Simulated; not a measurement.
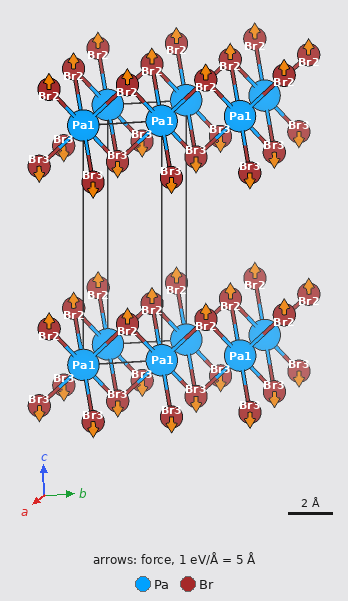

Starting geometry of solid PaBr2 (built on the CdI2 type) with the computed forces as orange arrows. A ball-and-stick model of the cell of the calculation, repeated 1 × 2 × 1 with one cell outlined, seen slightly off an axis.

Case: volume × 0.960.

All numbers below come from DFT PBE+U, scalar-relativistic, plane waves, PAW.

Input file:
```yaml
crystal:
  lattice:
    - [3.6507257495, -0.005869027, 0.003762906]
    - [-1.8304456012, 3.1704247818, 0.0]
    - [0.0100121458, 0.0057805151, 11.3570923348]
  atoms:
    - { symbol: Pa, position: [0.0, 0.0, 0.0], spin: 1.2 }
    - { symbol: Br, position: [0.3383413171, 0.6691706585, 0.1866614536] }
    - { symbol: Br, position: [0.6616586829, 0.3308293415, 0.8133385464] }
basis:
  ecutwfc: 420
  ecutrho_ratio: 4
kpoints:
  mp_grid: { grid: [8, 8, 4] }
hamiltonian:
  xc: pbe
  hubbard:
    sites:
      - { species: Pa, l: f, u_eff: 3.0, starting_ns: start.occupation_matrices }
    ns_hold: { iters: 6 }
scf:
  occupations: { method: gaussian, width: 0.05 }
  lower_state_search: "off"
output:
  forces: true
  stress: true
  eigenvalues: true
  populations: true
magnetization:
  spin_polarized: true
relax:
  f_tol: 0.01
  max_steps: 40
  cell: { stress_tol: 0.1, fix: [volume] }
```

Launched with:
```bash
dft run input.yaml --threads 2 --pin off --max-ram 3072MiB --backend cpu --events-out ev --progress --plain --runs-dir out
```

**What follows when this structure is relaxed?**

It isn't relaxed: the largest force vector, on Br atoms, is 0.16 eV/Å. The atoms end up moving mostly along the starting forces (cosine between the two patterns 1.00). Over 3 accepted moves (4 points after the start) the energy falls by 2.3 meV per atom. Largest force component: 0.16 eV/Å at the start, 0.0032 eV/Å at the end. The pressure goes from 0.79 to 0.03 GPa. The SCF was repeated once at an unchanged geometry on a basis and grid sized afresh for the cell, which shifted the energy by less than 0.05 meV per atom at most. The largest moves relative to the cell, 0.044 Å, are those of Br2 and Br3. Br3 goes along −c. Pa stays in place. The drawn cell changes at constant volume: a 3.651 → 3.678 Å (+0.7 %), b 3.661 → 3.688 Å (+0.7 %), c 11.357 → 11.191 Å (−1.5 %). Among the contacts that change: Pa1–Br2 2.999 → 3.020 Å, Pa1–Br2 (another image) 2.974 → 2.993 Å. The space group stays C2/m (No. 12).

Run time: the PBE+U fixed-volume relaxation behind this (3 atoms in its input) needed 48 s (wall time) on 2 threads of AMD EPYC 9R45 (Zen 5), with a peak memory of 0.88 GiB. The host was shared with other jobs. The program was a development build.
